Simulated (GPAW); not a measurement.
# Eigenchannels: Sb chain with an Au atom on top of one atom

The transmission of a Sb chain with an Au atom on top of one atom is taken apart here into eigenchannels, independent ways through the junction (PBE in GPAW, DZP basis). They are numbered by size at each energy, so that one number can stand for different waves at different energies. The atoms stand where they were built, without relaxation. Spin–orbit coupling is left out. Both spins are treated alike.

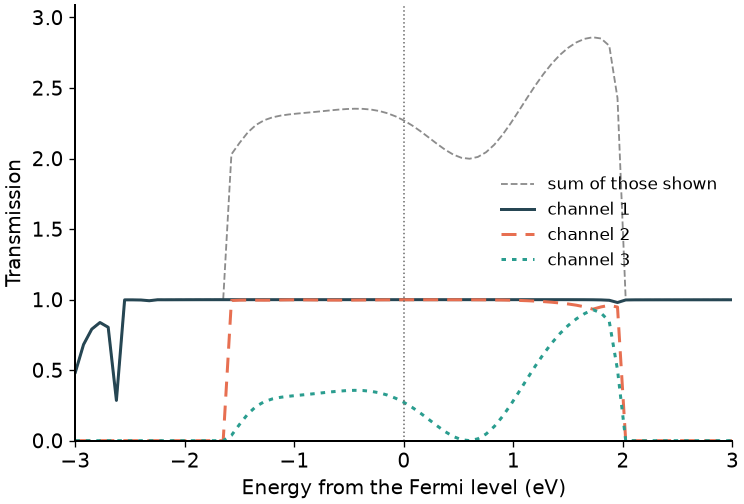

At the Fermi level channel 1, channel 2 and channel 3 pass 1.00, 1.00 and 0.27 of an electron wave for each spin. In this window channel 2 passes more than a tenth only between −1.57 and 1.95 eV. The leads are straight, evenly spaced chains, which a free chain of such atoms needn't be.

Values given without a source come from calculations.

Measured cost: 48 s on 2 threads of Arm Neoverse N1, shared host (GPAW, transmission, PBE, LCAO, Sb9Au, 10 atoms, k-mesh 1×1×3, basis dzp, transverse mesh 1×1).
